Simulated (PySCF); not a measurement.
Geometry relaxation, with input and output: C$_{3}$H$_{7}$AlO

C$_{3}$H$_{7}$AlO, computed with PBE0-D3(BJ)/def2-SVP geometry optimisation, gas phase (PySCF 2.14.0).

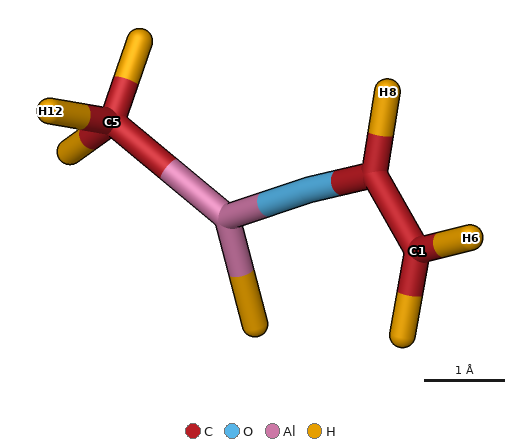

*The structure as given in the input (stick view, seen at a tilt; atoms are numbered from 1 in the order of the input). Sticks mark near contacts.*

Bond lengths as drawn: Al–C 1.96 Å, Al–H 1.52 Å, Al–O 1.71 Å, C–C 1.29 Å, C–H 1.08 to 1.11 Å and C–O 1.34 Å.

**Summary**

```tsv
quantity	value
outcome	converged
total energy	−435.648678 hartree
dipole moment	1.07 D
point group	C1
hardware	1 CPU thread, shared host
wall time	56 s
peak memory	0.44 GiB
```

**The input**
```
{"job": {"xc": "PBE0", "basis": "def2-SVP", "d3": "d3bj", "grid": 1, "shake": 0.01, "kind": "geom"}, "charge": 0, "multiplicity": 1}
C     -2.822820    -0.052770    -0.016700
C     -1.728330    -0.695960     0.196040
O     -0.513310    -0.189190    -0.030610
Al     0.993290     0.541340    -0.356970
C      2.634370     0.064970     0.600610
H     -3.803110    -0.470120     0.172380
H     -2.817360     0.976640    -0.403510
H     -1.705660    -1.701850     0.575450
H      0.867050     1.591410    -1.449040
H      2.869270    -0.997710     0.541630
H      3.491690     0.616900     0.236830
H      2.574600     0.288070     1.689590
```

The first line tells a small driver script what to run in PySCF; the rest is the geometry in Å.

Launch command:
```bash
OMP_NUM_THREADS=1 python <driver script> task.json out
```

**Log**
```
step   0  E = -435.64017137  max force = 0.057917
step   1  E = -435.64648656  max force = 0.008254
step   2  E = -435.64669446  max force = 0.003922
step   3  E = -435.64693490  max force = 0.005879
step   4  E = -435.64698116  max force = 0.002760
step   5  E = -435.64716185  max force = 0.001593
step   6  E = -435.64728985  max force = 0.002213
step   7  E = -435.64750864  max force = 0.003056
step   8  E = -435.64785392  max force = 0.003778
step   9  E = -435.64844345  max force = 0.003153
step  10  E = -435.64834819  max force = 0.002656
step  11  E = -435.64866376  max force = 0.000782
step  12  E = -435.64867835  max force = 0.000229
optimisation converged
```

**Trajectory as extended XYZ (Å, eV, eV/Å), 13 frames, from step=0 to step=12**
```
12
Properties=species:S:1:pos:R:3:forces:R:3 step=0 energy=-11854.37287
C    -2.8228   -0.0528   -0.0167   -2.8517   2.1608  -0.7115
C    -1.7283   -0.6960    0.1960    2.9782  -0.7248   0.1537
O    -0.5133   -0.1892   -0.0306    0.4151  -0.0969   0.1680
Al    0.9933    0.5413   -0.3570   -0.2415  -0.6844   0.7099
C     2.6344    0.0650    0.6006   -0.6738   0.1397   0.6615
H    -3.8031   -0.4701    0.1724   -0.1990  -0.3364   0.1358
H    -2.8174    0.9766   -0.4035    0.1116  -0.1996   0.0616
H    -1.7057   -1.7019    0.5755   -0.0891  -0.8357   0.3142
H     0.8670    1.5914   -1.4490    0.1237   0.7199  -0.7271
H     2.8693   -0.9977    0.5416    0.0613  -0.4485  -0.1156
H     3.4917    0.6169    0.2368    0.5088   0.3348  -0.3600
H     2.5746    0.2881    1.6896   -0.1435  -0.0289  -0.2904
12
Properties=species:S:1:pos:R:3:forces:R:3 step=1 energy=-11854.54471
C    -2.7847   -0.0919    0.0206    0.4070  -0.2007   0.0561
C    -1.6311   -0.7436    0.2341   -0.4244   0.1458  -0.0784
O    -0.4206   -0.2462    0.0193   -0.0325  -0.0850   0.0118
Al    0.9690    0.6129   -0.4318    0.1052   0.0989  -0.0276
C     2.5501    0.1150    0.5829    0.2203   0.1036  -0.1698
H    -3.7326   -0.5781    0.2371   -0.1103  -0.0563   0.0249
H    -2.7870    0.9258   -0.3693   -0.0453   0.1096  -0.0342
H    -1.6340   -1.7727    0.6271    0.0227   0.0609  -0.0294
H     0.8891    1.7271   -1.5784   -0.0283  -0.1784   0.1444
H     2.7645   -0.9650    0.5074   -0.0449   0.0277  -0.0309
H     3.4513    0.6616    0.2546   -0.0396  -0.0542   0.0463
H     2.4026    0.3270    1.6527   -0.0298   0.0281   0.0867
12
Properties=species:S:1:pos:R:3:forces:R:3 step=2 energy=-11854.55037
C    -2.8341   -0.0746   -0.0132    0.2017   0.0774  -0.0272
C    -1.6975   -0.7406    0.2202   -0.1082  -0.1759   0.0521
O    -0.4592   -0.2874    0.0617    0.0930   0.0286   0.0987
Al    0.9702    0.5393   -0.3395   -0.0140   0.1945  -0.1858
C     2.6376    0.1400    0.5787   -0.0844  -0.0860   0.0963
H    -3.7902   -0.5662    0.1710    0.0021   0.0171  -0.0113
H    -2.8268    0.9545   -0.3820   -0.0367  -0.0080   0.0041
H    -1.7360   -1.7742    0.5936   -0.0211  -0.0202  -0.0058
H     0.8471    1.6321   -1.4827   -0.0017  -0.0073  -0.0102
H     2.8914   -0.9301    0.4994    0.0114  -0.0157   0.0153
H     3.4917    0.7194    0.1931   -0.0710   0.0129  -0.0369
H     2.5423    0.3598    1.6560    0.0288  -0.0172   0.0105
12
Properties=species:S:1:pos:R:3:forces:R:3 step=3 energy=-11854.55691
C    -2.7911   -0.0697   -0.0097   -0.1612  -0.1456   0.0560
C    -1.6804   -0.7716    0.2339   -0.0420   0.3023  -0.1378
O    -0.4502   -0.2991    0.0660    0.2689  -0.2033   0.1520
Al    0.9543    0.5583   -0.3577   -0.0296   0.0439  -0.0628
C     2.6060    0.1412    0.5785   -0.0427  -0.0218   0.0687
H    -3.7637   -0.5327    0.1640   -0.0247   0.0437  -0.0146
H    -2.7519    0.9599   -0.3765    0.0021  -0.0452   0.0130
H    -1.7292   -1.8054    0.6057    0.0278   0.0204  -0.0178
H     0.8204    1.6469   -1.5006   -0.0062   0.0106  -0.0211
H     2.8542   -0.9301    0.4954   -0.0017  -0.0068   0.0009
H     3.4639    0.7184    0.2006   -0.0073   0.0130  -0.0173
H     2.5044    0.3559    1.6567    0.0167  -0.0112  -0.0190
12
Properties=species:S:1:pos:R:3:forces:R:3 step=4 energy=-11854.55817
C    -2.7925   -0.0866    0.0059    0.0590   0.0961  -0.0335
C    -1.6497   -0.7427    0.2300   -0.0225  -0.0732  -0.0175
O    -0.4202   -0.2689    0.0518   -0.1419  -0.0365   0.0501
Al    0.9691    0.5978   -0.3977    0.0147  -0.0280   0.0375
C     2.5772    0.1265    0.5851    0.0585   0.0640  -0.0216
H    -3.7510   -0.5719    0.1952    0.0322  -0.0262   0.0127
H    -2.7936    0.9407   -0.3659   -0.0143   0.0247  -0.0106
H    -1.6709   -1.7754    0.6067    0.0020  -0.0172  -0.0025
H     0.8563    1.6825   -1.5484   -0.0071  -0.0150   0.0045
H     2.7959   -0.9518    0.5060   -0.0203   0.0112  -0.0204
H     3.4586    0.6799    0.2268    0.0468  -0.0068   0.0188
H     2.4575    0.3419    1.6608   -0.0071   0.0068  -0.0175
12
Properties=species:S:1:pos:R:3:forces:R:3 step=5 energy=-11854.56309
C    -2.7946   -0.0783   -0.0034    0.0149   0.0341  -0.0109
C    -1.6649   -0.7529    0.2306   -0.0242   0.0072  -0.0377
O    -0.4304   -0.2878    0.0664   -0.0029  -0.0663   0.0819
Al    0.9631    0.5781   -0.3759   -0.0122   0.0095  -0.0099
C     2.5939    0.1343    0.5832    0.0165   0.0312  -0.0024
H    -3.7591   -0.5557    0.1748    0.0083  -0.0074   0.0042
H    -2.7801    0.9511   -0.3702   -0.0055   0.0051  -0.0033
H    -1.7014   -1.7871    0.6024    0.0015  -0.0068  -0.0077
H     0.8347    1.6621   -1.5252   -0.0022  -0.0050  -0.0046
H     2.8260   -0.9408    0.5016   -0.0091   0.0018  -0.0096
H     3.4632    0.6992    0.2122    0.0156  -0.0042   0.0051
H     2.4863    0.3498    1.6599   -0.0006   0.0009  -0.0050
12
Properties=species:S:1:pos:R:3:forces:R:3 step=6 energy=-11854.56657
C    -2.7900   -0.0687   -0.0142   -0.0308  -0.0039   0.0023
C    -1.6772   -0.7666    0.2322   -0.0163   0.0655  -0.0534
O    -0.4339   -0.3171    0.0930    0.0825  -0.0988   0.1138
Al    0.9540    0.5589   -0.3522   -0.0341   0.0379  -0.0511
C     2.6071    0.1453    0.5820   -0.0128   0.0033   0.0133
H    -3.7645   -0.5328    0.1440    0.0001   0.0022  -0.0020
H    -2.7535    0.9640   -0.3704    0.0042  -0.0049   0.0015
H    -1.7358   -1.8037    0.5927    0.0012  -0.0013  -0.0089
H     0.8010    1.6371   -1.5033    0.0038   0.0074  -0.0124
H     2.8519   -0.9267    0.4972    0.0010  -0.0035  -0.0002
H     3.4625    0.7210    0.1954   -0.0024  -0.0009  -0.0030
H     2.5149    0.3612    1.6600    0.0037  -0.0030   0.0003
12
Properties=species:S:1:pos:R:3:forces:R:3 step=7 energy=-11854.57253
C    -2.7733   -0.0523   -0.0318   -0.0762  -0.0438   0.0108
C    -1.6909   -0.7887    0.2361   -0.0029   0.1242  -0.0575
O    -0.4313   -0.3720    0.1451    0.1571  -0.1341   0.1428
Al    0.9364    0.5306   -0.3180   -0.0533   0.0739  -0.0919
C     2.6203    0.1629    0.5798   -0.0353  -0.0275   0.0200
H    -3.7638   -0.4930    0.0892   -0.0121   0.0162  -0.0096
H    -2.6990    0.9854   -0.3678    0.0142  -0.0168   0.0060
H    -1.7895   -1.8292    0.5773   -0.0002   0.0031  -0.0129
H     0.7385    1.5987   -1.4718    0.0102   0.0165  -0.0171
H     2.8843   -0.9040    0.4888    0.0139  -0.0068   0.0103
H     3.4536    0.7551    0.1702   -0.0197   0.0002  -0.0088
H     2.5514    0.3785    1.6592    0.0044  -0.0051   0.0079
12
Properties=species:S:1:pos:R:3:forces:R:3 step=8 energy=-11854.58192
C    -2.7419   -0.0317   -0.0528   -0.0936  -0.0619   0.0060
C    -1.7006   -0.8153    0.2432   -0.0166   0.1528  -0.0336
O    -0.4222   -0.4461    0.2160    0.1943  -0.1552   0.1436
Al    0.9103    0.4974   -0.2800   -0.0497   0.1074  -0.1154
C     2.6268    0.1827    0.5751   -0.0427  -0.0502   0.0164
H    -3.7524   -0.4365    0.0188   -0.0147   0.0193  -0.0138
H    -2.6164    1.0089   -0.3640    0.0171  -0.0194   0.0081
H    -1.8515   -1.8564    0.5616   -0.0004   0.0041  -0.0192
H     0.6530    1.5541   -1.4335    0.0116   0.0165  -0.0154
H     2.9145   -0.8774    0.4752    0.0244  -0.0062   0.0183
H     3.4329    0.7954    0.1411   -0.0309  -0.0014  -0.0101
H     2.5842    0.3969    1.6557    0.0013  -0.0055   0.0151
12
Properties=species:S:1:pos:R:3:forces:R:3 step=9 energy=-11854.59796
C    -2.6746    0.0011   -0.0827   -0.0613  -0.0710  -0.0030
C    -1.7007   -0.8495    0.2568   -0.0688   0.1213   0.0361
O    -0.4002   -0.5632    0.3280    0.1621  -0.1308   0.0916
Al    0.8621    0.4510   -0.2311    0.0186   0.1273  -0.1005
C     2.6181    0.2073    0.5647   -0.0304  -0.0496  -0.0076
H    -3.7087   -0.3459   -0.0865   -0.0155   0.0226  -0.0210
H    -2.4716    1.0399   -0.3572    0.0071  -0.0132   0.0068
H    -1.9328   -1.8849    0.5425   -0.0064   0.0000  -0.0322
H     0.5118    1.4908   -1.3775    0.0054   0.0000  -0.0023
H     2.9402   -0.8417    0.4506    0.0264   0.0009   0.0201
H     3.3843    0.8494    0.1020   -0.0289  -0.0048  -0.0056
H     2.6089    0.4178    1.6466   -0.0085  -0.0027   0.0177
12
Properties=species:S:1:pos:R:3:forces:R:3 step=10 energy=-11854.59537
C    -2.5673    0.0398   -0.1162   -0.0083  -0.0169   0.0048
C    -1.6862   -0.8837    0.2823   -0.1029  -0.0459   0.0903
O    -0.3711   -0.7077    0.4678   -0.0111   0.0513  -0.0600
Al    0.7907    0.3942   -0.1741    0.1366   0.0677  -0.0193
C     2.5865    0.2330    0.5469   -0.0011  -0.0200  -0.0260
H    -3.6199   -0.2252   -0.2248    0.0029  -0.0097   0.0029
H    -2.2683    1.0666   -0.3451   -0.0155   0.0008   0.0006
H    -2.0170   -1.9035    0.5220   -0.0091  -0.0095  -0.0293
H     0.3222    1.4079   -1.3017    0.0121  -0.0233   0.0097
H     2.9523   -0.7996    0.4154    0.0154   0.0062   0.0141
H     3.3014    0.9105    0.0544   -0.0039  -0.0019   0.0037
H     2.6134    0.4398    1.6294   -0.0149   0.0013   0.0084
12
Properties=species:S:1:pos:R:3:forces:R:3 step=11 energy=-11854.60396
C    -2.6252    0.0190   -0.0971    0.0318  -0.0083   0.0022
C    -1.6901   -0.8614    0.2748    0.0065  -0.0254   0.0290
O    -0.3766   -0.6332    0.4035   -0.0402   0.0357  -0.0212
Al    0.8305    0.4318   -0.2118    0.0146   0.0038   0.0030
C     2.6018    0.2176    0.5551    0.0018  -0.0175  -0.0157
H    -3.6670   -0.2980   -0.1589   -0.0059   0.0089   0.0040
H    -2.3830    1.0556   -0.3475   -0.0015   0.0003  -0.0027
H    -1.9706   -1.8923    0.5318    0.0030  -0.0009  -0.0138
H     0.4215    1.4569   -1.3510   -0.0043  -0.0079   0.0014
H     2.9434   -0.8249    0.4380    0.0068   0.0053   0.0086
H     3.3489    0.8735    0.0818   -0.0017   0.0022   0.0028
H     2.6029    0.4275    1.6376   -0.0110   0.0037   0.0024
12
Properties=species:S:1:pos:R:3:forces:R:3 step=12 energy=-11854.60436
C    -2.6295    0.0153   -0.0927   -0.0049   0.0092  -0.0011
C    -1.6900   -0.8628    0.2726   -0.0052   0.0077   0.0074
O    -0.3785   -0.6240    0.3909    0.0024  -0.0016  -0.0013
Al    0.8347    0.4355   -0.2191    0.0034  -0.0018  -0.0015
C     2.6014    0.2161    0.5562    0.0020  -0.0105  -0.0086
H    -3.6734   -0.2967   -0.1463    0.0063  -0.0118   0.0025
H    -2.3878    1.0516   -0.3445    0.0009   0.0047   0.0005
H    -1.9624   -1.8959    0.5293    0.0009  -0.0018  -0.0054
H     0.4322    1.4614   -1.3595   -0.0022  -0.0025  -0.0023
H     2.9429   -0.8268    0.4433    0.0040   0.0030   0.0054
H     3.3525    0.8709    0.0877   -0.0008   0.0018   0.0027
H     2.5945    0.4276    1.6384   -0.0068   0.0035   0.0016
```

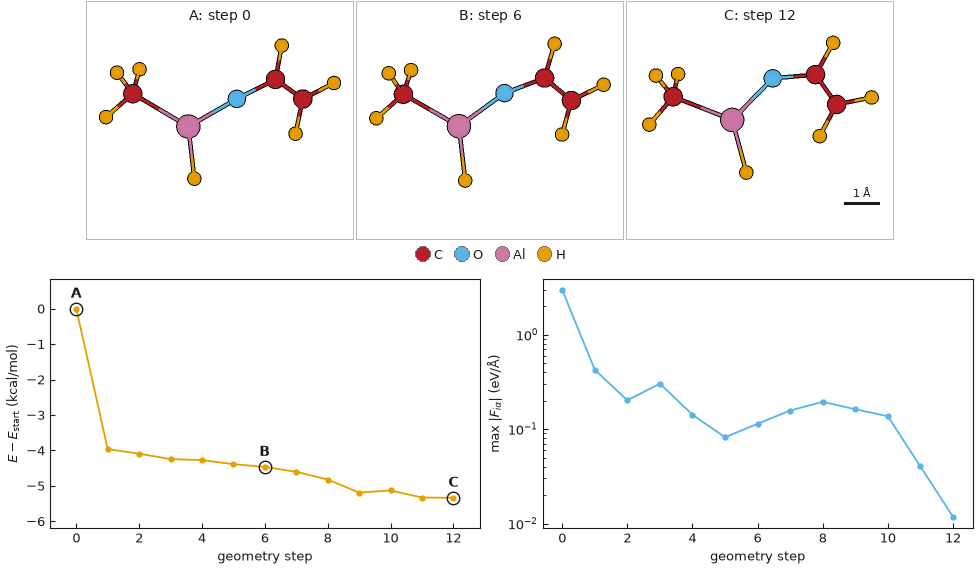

*Frames of the relaxation (ball-and-stick view, seen at a tilt) above the curves, on which the letters mark them (steps are counted from 0).*

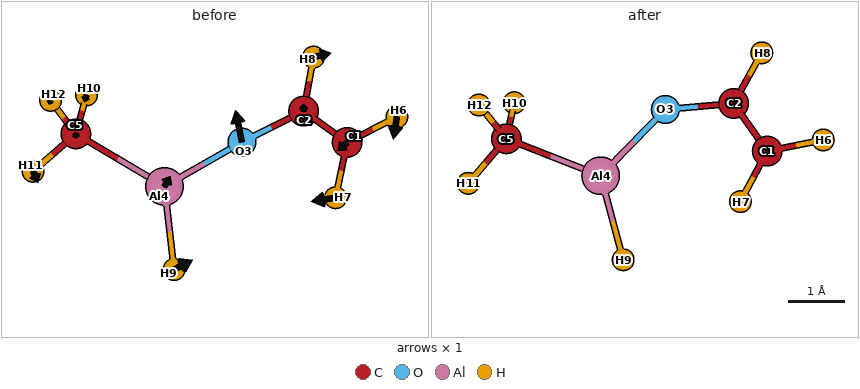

*Before (left) and after (right) the relaxation, at one scale (ball-and-stick view, seen at a tilt). The black arrows give the displacements, at true length.*

Over 12 geometry steps the energy falls by 5.34 kcal/mol. The largest force component goes from 3 to 0.012 eV/Å. O3 moves most after the best rigid fit: 0.61 Å. By element the largest moves are O 0.61 Å, H 0.48 Å, C 0.25 Å, Al 0.24 Å. Distances before and after: Al4–H9 1.520 → 1.586 Å, C1–C2 1.287 → 1.337 Å, C2–H8 1.075 → 1.099 Å, Al4–C5 1.959 → 1.942 Å. Among the angles that change: C2–O3–Al4 176.6° → 140.2°, O3–Al4–C5 122.8° → 115.5°, O3–Al4–H9 111.1° → 118.3°. (Atoms are counted from 1 in the order of the input.)

Hardware: one thread of Arm Neoverse V1. The machine was shared with other jobs.
